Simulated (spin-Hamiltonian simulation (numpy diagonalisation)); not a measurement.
# Simulated EPR of Mo⁵⁺

The curve is the simulated first-derivative EPR signal of Mo⁵⁺ in a powder at 9.3 GHz. The parameters are chosen ones, not those of a real sample.

| parameter | value |
| --- | --- |
| electron spin S | 1/2 |
| g along x, y, z | 1.9297, 1.9371, 1.9649 |
| A(⁹⁵Mo) along x, y, z (MHz) | 92.3, 101, 232 |
| isotopes | natural |
| microwave frequency (GHz) | 9.3 |
| line width, peak to peak (mT) | 1.5 |

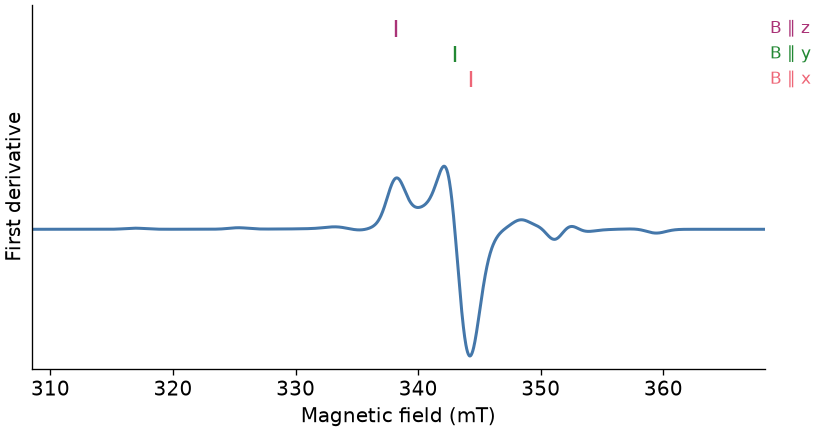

The marks above the curve show where single crystallites absorb with the field along the named axis, hyperfine splitting left out. The main signal is spread out because g depends on direction. It starts near 338.2 mT, where crystallites with the axis of largest g (1.9649) along the field absorb, and ends near 344.3 mT (g = 1.9297). A quarter of molybdenum atoms have a nuclear spin (⁹⁵Mo and ⁹⁷Mo, both 5/2), and the splitting of up to 8.4 mT a step puts their lines on both sides of the strong signal of the rest.
